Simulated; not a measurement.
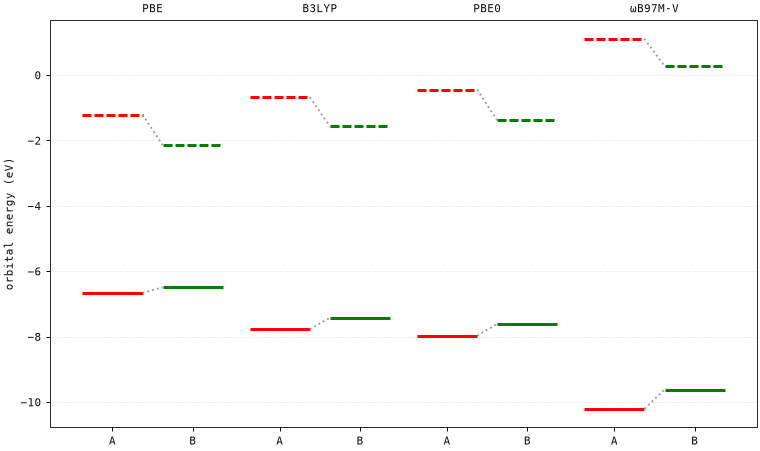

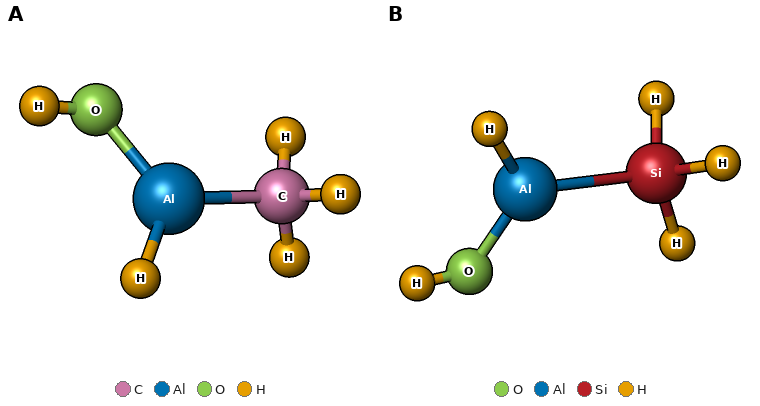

One change: A, CH₅AlO (SMILES [CH3][AlH][OH]), becomes B, AlSiH₅O (SMILES [OH][AlH][SiH3]). CH₃ on Al is replaced by SiH₃. HOMO (solid) and LUMO (dashed) computed in def2-TZVPP at PBE0-D4/def2-TZVP geometries, both minima by their frequencies, gas phase. Empty levels above zero depend strongly on the basis.

Q: What does the change do to HOMO and LUMO?

A: PBE: the HOMO rises by 0.17 eV, the LUMO falls by 0.93 eV, and the separation goes from 5.45 to 4.35 eV. B3LYP: the HOMO rises by 0.35 eV, the LUMO falls by 0.89 eV, and the separation goes from 7.09 to 5.85 eV. PBE0: the HOMO rises by 0.36 eV, the LUMO falls by 0.94 eV, and the separation goes from 7.53 to 6.22 eV. ωB97M-V: the HOMO rises by 0.59 eV, the LUMO falls by 0.84 eV, and the separation goes from 11.31 to 9.89 eV.

Q: Do the functionals agree on the effect?

A: They agree on the direction for both levels; the HOMO shift lies between 0.17 and 0.59 eV and the LUMO shift between −0.94 and −0.84 eV, while the separations themselves differ by up to 5.9 eV between functionals.
